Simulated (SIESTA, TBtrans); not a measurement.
## 19 atomic layers of Si(001) between CoSi2(001) leads (relaxed at zero bias, lead layers held): electron transport

Aim: how much does the transmission of 19 atomic layers of Si(001) between CoSi2(001) leads (relaxed at zero bias, lead layers held) hang on the level of theory, and what does each level cost? The current runs along the third cell vector; the first and last atoms are layers of the leads.

Main program and level: SIESTA 5.4.2 and TBtrans 5.4.2; PBE, numerical atomic orbitals (DZP), PseudoDojo norm-conserving files converted to PSML; other levels are named step by step, in the first sound run; inputs show where later runs differ.

**1. Starting point**

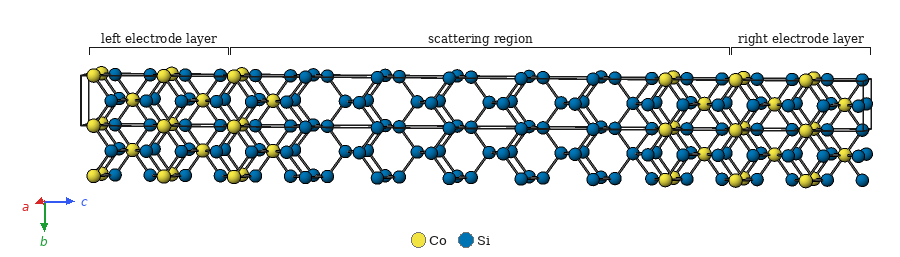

The starting structure, seen from the side, with the c axis across the page (cobalt yellow, silicon blue). 1×2×1 cells are drawn. Some periodic images of atoms are drawn too.

The cell holds 57 atoms: 12 Co and 45 Si. Its edges and angles: a = 3.818 Å, b = 3.818 Å, c = 60.199 Å, α = 90.0°, β = 90.0°, γ = 90.0°. Regions: left electrode layer, 12 atoms (4 Co and 8 Si); scattering region, 33 atoms (4 Co and 29 Si); right electrode layer, 12 atoms (4 Co and 8 Si). The structure's axis is c.

**2. Relaxation with the leads held**

The cell was put together by a script, and a conductance hangs on how the channel binds, so the channel relaxes first, in a cell of fixed length. The input lists the atoms that are held; the electrode layers are among them, since they must match the electrode run.

RELAX.fdf reads:

```
SystemLabel RELAX
NumberOfAtoms 57
NumberOfSpecies 2
%block ChemicalSpeciesLabel
  1 27 Co
  2 14 Si
%endblock ChemicalSpeciesLabel
LatticeConstant 1.0 Ang
%block LatticeVectors
  3.818377 0.000000 0.000000
  0.000000 3.818377 0.000000
  0.000000 0.000000 60.198500
%endblock LatticeVectors
AtomicCoordinatesFormat Ang
%block AtomicCoordinatesAndAtomicSpecies
  0.000000 0.000000 0.675000 1
  1.909188 0.000000 2.025000 2
  0.000000 1.909188 2.025000 2
  1.909188 1.909188 3.375000 1
  1.909188 0.000000 4.725000 2
  0.000000 1.909188 4.725000 2
  0.000000 0.000000 6.075000 1
  1.909188 0.000000 7.425000 2
  0.000000 1.909188 7.425000 2
  1.909188 1.909188 8.775000 1
  1.909188 0.000000 10.125000 2
  0.000000 1.909188 10.125000 2
  0.000000 0.000000 11.475000 1
  1.909188 0.000000 12.825000 2
  0.000000 1.909188 12.825000 2
  1.909188 1.909188 14.175000 1
  1.909188 0.000000 15.525000 2
  0.000000 1.909188 15.525000 2
  0.000000 0.000000 16.975000 2
  1.909188 0.000000 18.358250 2
  1.909188 1.909188 19.741500 2
  0.000000 1.909188 21.124750 2
  0.000000 0.000000 22.508000 2
  1.909188 0.000000 23.891250 2
  1.909188 1.909188 25.274500 2
  0.000000 1.909188 26.657750 2
  0.000000 0.000000 28.041000 2
  1.909188 0.000000 29.424250 2
  1.909188 1.909188 30.807500 2
  0.000000 1.909188 32.190750 2
  0.000000 0.000000 33.574000 2
  1.909188 0.000000 34.957250 2
  1.909188 1.909188 36.340500 2
  0.000000 1.909188 37.723750 2
  0.000000 0.000000 39.107000 2
  1.909188 0.000000 40.490250 2
  1.909188 1.909188 41.873500 2
  1.909188 0.000000 43.323500 2
  0.000000 1.909188 43.323500 2
  0.000000 0.000000 44.673500 1
  1.909188 0.000000 46.023500 2
  0.000000 1.909188 46.023500 2
  1.909188 1.909188 47.373500 1
  1.909188 0.000000 48.723500 2
  0.000000 1.909188 48.723500 2
  0.000000 0.000000 50.073500 1
  1.909188 0.000000 51.423500 2
  0.000000 1.909188 51.423500 2
  1.909188 1.909188 52.773500 1
  1.909188 0.000000 54.123500 2
  0.000000 1.909188 54.123500 2
  0.000000 0.000000 55.473500 1
  1.909188 0.000000 56.823500 2
  0.000000 1.909188 56.823500 2
  1.909188 1.909188 58.173500 1
  1.909188 0.000000 59.523500 2
  0.000000 1.909188 59.523500 2
%endblock AtomicCoordinatesAndAtomicSpecies
XC.Functional GGA
XC.Authors PBE
PAO.BasisSize DZP
PAO.EnergyShift 0.01 Ry
PAO.SplitNorm 0.15
Mesh.Cutoff 200 Ry
ElectronicTemperature 1200 K
Spin non-polarized
MaxSCFIterations 100
SCF.MustConverge false
SCF.DM.Tolerance 0.001
SCF.H.Tolerance 0.01 eV
SCF.Mixer.Method Pulay
SCF.Mixer.Weight 0.1
SCF.Mixer.History 8
WriteMullikenPop 1
%block kgrid.MonkhorstPack
  3 0 0 0.0
  0 3 0 0.0
  0 0 1 0.0
%endblock kgrid.MonkhorstPack
MD.TypeOfRun Broyden
MD.Steps 14
MD.MaxForceTol 0.1 eV/Ang
MD.MaxDispl 0.15 Ang
Geometry.Must.Converge false
WriteForces true
WriteMDXmol true
%block Geometry.Constraints
  atom [1 -- 12]
  atom [46 -- 57]
%endblock Geometry.Constraints
```

Started as:

```console
$ OMP_NUM_THREADS=1 mpirun -n 4 siesta RELAX.fdf > relax.out
```

Log:

```text
[set-up: chosen lines alone; mixer, timer, moment and ruler lines and repeats of a warning are left out throughout]
                           *  WELCOME TO SIESTA  *
reinit: Reading from file RELAX.fdf
reinit: System Label: RELAX
Semicore shell(s) with  8 electrons included in the valence for Co
%block PAO.Basis                 # Define Basis set
# WARNING: This information might be incomplete!
Co                    5                    # Species label, number of l-shells
 n=3   0   1                         # n, l, Nzeta
   2.290
   1.000
 n=4   0   2                         # n, l, Nzeta
   6.393      4.640
   1.000      1.000
 n=3   1   1                         # n, l, Nzeta
   2.537
   1.000
 n=4   1   1                         # n, l, Nzeta
   6.393
   1.000
 n=3   2   2                         # n, l, Nzeta
   3.921      2.439
   1.000      1.000
Si                    2                    # Species label, number of l-shells
 n=3   0   2                         # n, l, Nzeta
   5.392      3.847
   1.000      1.000
 n=3   1   2 P   1                   # n, l, Nzeta, Polarization, NzetaPol
   6.844      4.952
   1.000      1.000
%endblock PAO.Basis
siesta: System type = bulk
initatomlists: Number of atoms, orbitals, and projectors:     57   813  1026
redata: Spin configuration                          = none
redata: Mesh Cutoff                                 =   200.0000 Ry
redata: Max. number of SCF Iter                     =      100
Total number of electrons:   384.000000
siesta: k-grid: Number of k-points = 5
  [ 1 -- 12 ]
  [ 46 -- 57 ]
                        Begin Broyden opt. move =      0
Attempting to read DM from file... Failed...
InitMesh: MESH = 36 x 36 x 540 = 699840
InitMesh: Mesh cutoff (required, used) =   200.000   222.392 Ry
[...]
iscf     Eharris(eV)        E_KS(eV)     FreeEng(eV)     dDmax    Ef(eV) dHmax(eV)
   scf:    1   -53200.961762   -54552.863700   -54554.323604  1.722673 -3.594651182.487591
   scf:    2  1045712.883874   305094.323403   305093.675009  2.709729 -8.143006**********
   scf:    3   -41191.010371   -54408.909061   -54409.603905  2.988554 -4.537726203.248992
   scf:    4   -54471.875524   -55001.761033   -55002.320223  0.502116 -4.546130103.821559
   scf:    5   -55097.169956   -55132.386939   -55133.016787  0.176098 -4.658277 13.403752
   scf:    6   -55077.149987   -55125.578528   -55126.213894  0.105344 -4.609178 40.315023
   scf:    7   -55087.104991   -55126.546709   -55127.180693  0.046238 -4.608193 38.661207
   scf:    8   -55145.021607   -55145.040239   -55145.671294  0.052537 -4.626191  5.097033
   scf:    9   -55144.666046   -55145.130163   -55145.759636  0.009833 -4.622521  4.422644
   scf:   10   -55145.646995   -55145.503290   -55146.131839  0.011535 -4.613864  3.039899
   scf:   11   -55146.120272   -55145.843193   -55146.470655  0.025149 -4.589578  1.339888
   scf:   12   -55146.160165   -55146.013808   -55146.644214  0.021071 -4.571910  0.427371
[... 161 or more further cycles, with the geometry moves between them ...]
   scf:    8   -55146.323798   -55143.498020   -55144.078367  0.010956 -4.533427 16.418455
   scf:    9   -55147.175249   -55145.625676   -55146.212870  0.011645 -4.528857  9.596860
   scf:   10   -55145.721251   -55146.578673   -55147.178041  0.021269 -4.517139  2.825009
   scf:   11   -55146.586465   -55146.676423   -55147.271625  0.009345 -4.515685  0.997005
   scf:   12   -55146.667849   -55146.685057   -55147.282075  0.003683 -4.514600  0.424094
   scf:   13   -55146.687560   -55146.688712   -55147.284926  0.001767 -4.514232  0.190573
   scf:   14   -55146.688160   -55146.688757   -55147.285264  0.000642 -4.514524  0.058002
   scf:   15   -55146.688774   -55146.688790   -55147.285297  0.000108 -4.514488  0.039529
   scf:   16   -55146.688784   -55146.688798   -55147.285314  0.000084 -4.514506  0.017452
   scf:   17   -55146.688730   -55146.688764   -55147.285320  0.000065 -4.514558  0.014855
   scf:   18   -55146.688554   -55146.688660   -55147.285328  0.000155 -4.514673  0.010554
   scf:   19   -55146.688579   -55146.688620   -55147.285330  0.000062 -4.514723  0.006395
SCF Convergence by DM+H criterion
max |DM_out - DM_in|         :     0.0000622155
max |H_out - H_in|      (eV) :     0.0063949333
SCF cycle converged after 19 iterations
[...]
siesta: E_KS(eV) =           -55146.6886
[...]
Max    0.097313    constrained
[...]
outcoor: Relaxed atomic coordinates (Ang):
[...]
siesta: Final energy (eV):
siesta:  Band Struct. =   -9459.310586
siesta:       Kinetic =   24109.039571
siesta:       Hartree =  300608.679441
siesta:         Edftu =       0.000000
siesta:       Eso     =       0.000000
siesta:    Ext. field =       0.000000
siesta:         Exch. =  -10422.712235
siesta:         Corr. =    -668.215221
siesta:     Bulk bias =       0.000000
siesta:   Exch.-corr. =  -11090.927455
siesta:  Ion-electron = -625880.167072
siesta:       Ion-ion =  257106.686896
siesta:       Ekinion =       0.000000
siesta: D3 dispersion =       0.000000
siesta:         Total =  -55146.688620
siesta:         Fermi =      -4.514723
[...]
WARNING: BASIS_ENTHALPY and BASIS_HARRIS_ENTHALPY files are deprecated. They will be removed in future releases.
[...]
Job completed
Job completed
```

The job ended after 30 min (4 MPI ranks of Arm Neoverse V1, shared host; peak memory 1.4 GiB).

The steps of the relaxation:

```tsv
step	energy less that of the first step (eV)
1	0.0000
2	-0.1343
4	-0.3201
5	-0.3189
6	-0.3762
8	-0.4077
9	-0.4134
10	-0.4114
12	-0.4520
13	-0.4737
```

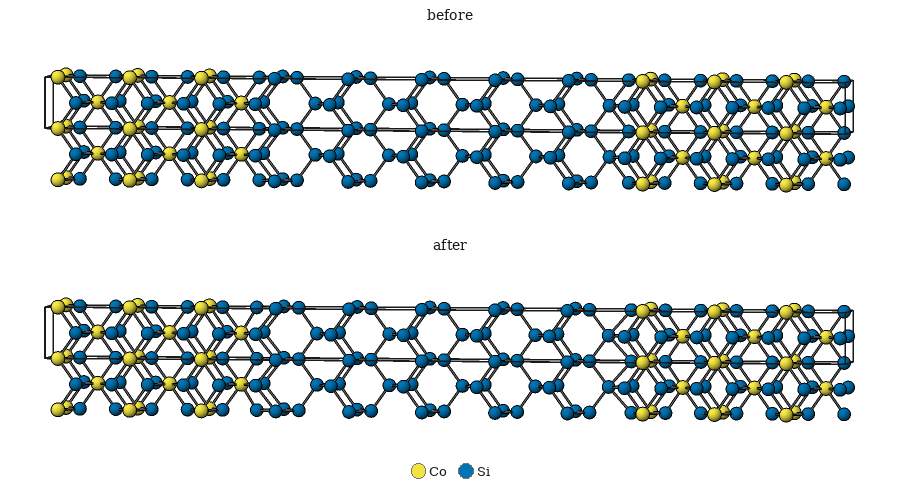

The structure before and after the relaxation, drawn at the same scale.

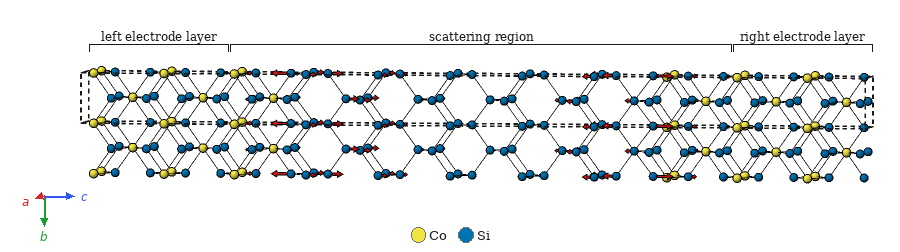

Displacements in the relaxation, exaggerated; the longest in the cell stands for 0.19 Å. 1×2×1 cells are drawn. Some periodic images of atoms are drawn too.

The atoms that moved most (Å):

```tsv
atom	dx	dy	dz	length
Si17	0.000	0.000	-0.193	0.193
Si38	0.000	0.000	0.193	0.193
Si20	0.000	0.000	0.139	0.139
Si36	0.000	0.000	-0.124	0.124
Si21	0.000	0.000	0.120	0.120
Si35	0.000	0.000	-0.103	0.103
Si22	0.000	0.000	0.091	0.091
Si19	0.000	0.000	0.084	0.084
```

This step gave:

| Item | Value |
| --- | --- |
| free energy | -55147.2853 eV |
| Fermi energy | -4.515 eV |
| orbitals | 813 |
| largest force component on a free atom | 0.09731 eV/Å |
| geometry steps | 14 |

The path lists 10 of the run's 14 geometries, picked evenly, with step numbers rebuilt afterwards that can be off by one. From the first geometry to the last the energy changes by -0.490 eV.

**3. Bulk run of the lead**

This step: PBE, numerical atomic orbitals (DZP), PseudoDojo norm-conserving files converted to PSML; periodic bulk run (SIESTA 5.4.2).

System of this step: principal layer of the lead. The cell holds 12 atoms: 4 Co and 8 Si. Its edges and angles: a = 3.818 Å, b = 3.818 Å, c = 10.800 Å, α = 90.0°, β = 90.0°, γ = 90.0°. The structure's axis is c.

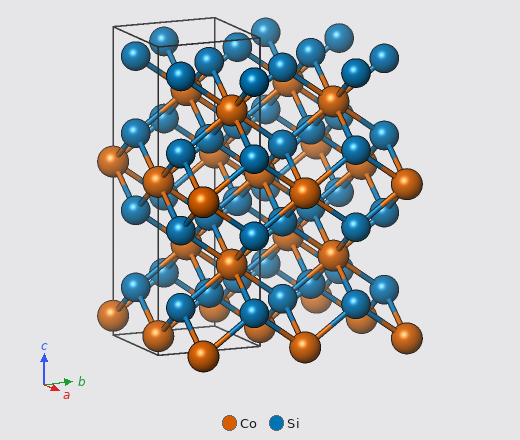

The cell of this step (cobalt orange, silicon blue). 2×2×1 cells are drawn. Some periodic images of atoms are drawn too.

The half-infinite leads enter through self-energies, which come from the Hamiltonian of one bulk principal layer. This run also gives the lead's Fermi level, to which the junction is matched.

ELEC.fdf reads:

```
SystemLabel ELEC
NumberOfAtoms 12
NumberOfSpecies 2
%block ChemicalSpeciesLabel
  1 27 Co
  2 14 Si
%endblock ChemicalSpeciesLabel
LatticeConstant 1.0 Ang
%block LatticeVectors
  3.818377 0.000000 0.000000
  0.000000 3.818377 0.000000
  0.000000 0.000000 10.800000
%endblock LatticeVectors
AtomicCoordinatesFormat Ang
%block AtomicCoordinatesAndAtomicSpecies
  0.000000 0.000000 0.675000 1
  1.909188 0.000000 2.025000 2
  0.000000 1.909188 2.025000 2
  1.909188 1.909188 3.375000 1
  1.909188 0.000000 4.725000 2
  0.000000 1.909188 4.725000 2
  0.000000 0.000000 6.075000 1
  1.909188 0.000000 7.425000 2
  0.000000 1.909188 7.425000 2
  1.909188 1.909188 8.775000 1
  1.909188 0.000000 10.125000 2
  0.000000 1.909188 10.125000 2
%endblock AtomicCoordinatesAndAtomicSpecies
XC.Functional GGA
XC.Authors PBE
PAO.BasisSize DZP
PAO.EnergyShift 0.01 Ry
PAO.SplitNorm 0.15
Mesh.Cutoff 300 Ry
ElectronicTemperature 300 K
Spin non-polarized
MaxSCFIterations 200
SCF.MustConverge true
SCF.DM.Tolerance 0.0001
SCF.H.Tolerance 0.001 eV
SCF.Mixer.Method Pulay
SCF.Mixer.Weight 0.05
SCF.Mixer.History 10
WriteMullikenPop 1
%block kgrid.MonkhorstPack
  6 0 0 0.0
  0 6 0 0.0
  0 0 10 0.0
%endblock kgrid.MonkhorstPack
Diag.ParallelOverK true
TS.HS.Save true
TS.DE.Save true
```

Started as:

```console
$ OMP_NUM_THREADS=1 mpirun -n 4 siesta ELEC.fdf > periodic.lead.out
```

Log:

```text
[set-up: chosen lines alone; mixer, timer, moment and ruler lines and repeats of a warning are left out throughout]
                           *  WELCOME TO SIESTA  *
reinit: Reading from file ELEC.fdf
reinit: System Label: ELEC
Semicore shell(s) with  8 electrons included in the valence for Co
%block PAO.Basis                 # Define Basis set
# WARNING: This information might be incomplete!
Co                    5                    # Species label, number of l-shells
 n=3   0   1                         # n, l, Nzeta
   2.290
   1.000
 n=4   0   2                         # n, l, Nzeta
   6.393      4.640
   1.000      1.000
 n=3   1   1                         # n, l, Nzeta
   2.537
   1.000
 n=4   1   1                         # n, l, Nzeta
   6.393
   1.000
 n=3   2   2                         # n, l, Nzeta
   3.921      2.439
   1.000      1.000
Si                    2                    # Species label, number of l-shells
 n=3   0   2                         # n, l, Nzeta
   5.392      3.847
   1.000      1.000
 n=3   1   2 P   1                   # n, l, Nzeta, Polarization, NzetaPol
   6.844      4.952
   1.000      1.000
%endblock PAO.Basis
siesta: System type = bulk
initatomlists: Number of atoms, orbitals, and projectors:     12   180   216
redata: Spin configuration                          = none
redata: Mesh Cutoff                                 =   300.0000 Ry
redata: Max. number of SCF Iter                     =      200
Total number of electrons:   100.000000
siesta: k-grid: Number of k-points = 204
Attempting to read DM from file... Failed...
InitMesh: MESH = 40 x 40 x 120 = 192000
InitMesh: Mesh cutoff (required, used) =   300.000   303.294 Ry
[...]
iscf     Eharris(eV)        E_KS(eV)     FreeEng(eV)     dDmax    Ef(eV) dHmax(eV)
   scf:    1   -17337.696139   -17514.183386   -17514.199638  1.616699 -3.500146 27.262870
   scf:    2   -17588.814300   -17556.386877   -17556.396605  0.120697 -4.031516 16.271260
   scf:    3   -17582.157859   -17578.273047   -17578.280207  0.138075 -4.720386  1.188243
   scf:    4   -17575.956639   -17577.640749   -17577.646735  0.072906 -4.859478  2.788748
   scf:    5   -17578.757928   -17578.605517   -17578.612808  0.067756 -4.715268  0.025849
   scf:    6   -17578.592844   -17578.600794   -17578.608200  0.001456 -4.706260  0.224586
   scf:    7   -17578.601969   -17578.605175   -17578.612412  0.003162 -4.719783  0.080013
   scf:    8   -17578.605386   -17578.605283   -17578.612524  0.000053 -4.719428  0.072198
   scf:    9   -17578.605794   -17578.605732   -17578.613014  0.000480 -4.716276  0.003741
mix: Pulay -- inversion failed, > SVD [rank/size] 4 / 8
   scf:   10   -17578.605729   -17578.605731   -17578.613016  0.000027 -4.716100  0.000214
SCF Convergence by DM+H criterion
max |DM_out - DM_in|         :     0.0000269437
max |H_out - H_in|      (eV) :     0.0002135394
SCF cycle converged after 10 iterations
[...]
siesta: E_KS(eV) =           -17578.6057
[...]
Max    0.000006    constrained
[...]
siesta: Final energy (eV):
siesta:  Band Struct. =   -2894.602665
siesta:       Kinetic =    7741.934345
siesta:       Hartree =    6488.259150
siesta:         Edftu =       0.000000
siesta:       Eso     =       0.000000
siesta:    Ext. field =       0.000000
siesta:         Exch. =   -3214.544575
siesta:         Corr. =    -186.559259
siesta:     Bulk bias =       0.000000
siesta:   Exch.-corr. =   -3401.103835
siesta:  Ion-electron =  -20954.285678
siesta:       Ion-ion =   -7453.409713
siesta:       Ekinion =       0.000000
siesta: D3 dispersion =       0.000000
siesta:         Total =  -17578.605731
siesta:         Fermi =      -4.716100
[...]
WARNING: BASIS_ENTHALPY and BASIS_HARRIS_ENTHALPY files are deprecated. They will be removed in future releases.
[...]
Mulliken Atomic Populations:
Atom #   charge [q] valence [e]  Species
     1     0.385377   16.614623  Co
     2    -0.192689    4.192689  Si
     3    -0.192689    4.192689  Si
     4     0.385377   16.614623  Co
     5    -0.192689    4.192689  Si
     6    -0.192689    4.192689  Si
     7     0.385377   16.614623  Co
     8    -0.192689    4.192689  Si
     9    -0.192689    4.192689  Si
    10     0.385377   16.614623  Co
    11    -0.192689    4.192689  Si
    12    -0.192688    4.192688  Si
--------------------
 Total    -0.000000
[...]
Job completed
Job completed
```

Run time: 29 s. Hardware: 4 MPI ranks; peak memory 0.89 GiB.

Numbers from this step:

* free energy: -17578.6130 eV
* Fermi energy: -4.716 eV
* orbitals: 180
* largest coupling past the next principal layer: 0 eV

SIESTA lists orbital radii in bohr. The longest on the lead's atoms, 6.84 bohr, is 3.62 Å, so two such orbitals overlap up to 7.24 Å; the nearest atoms of layers two apart are 12.30 Å apart. The projectors of the pseudopotentials let the Hamiltonian reach a little farther than the overlap.

The open system couples each principal layer to its neighbours alone. The stored Hamiltonian has no element past the next layer.

(Part 1 of 3 ends here.)

[Logs are printed without paths, hosts, clocks, repeated set-up lines and the standing remarks that a program may print on its own settings, such as how far it seeks lower states.]

[Hosts, paths, dates, database ids (printed as entryN), source tags and the programs' standing remarks are cut or masked in the printed files.]

[The hand estimate by Mott's formula is printed only where it lies within 25 % of the full integral.]
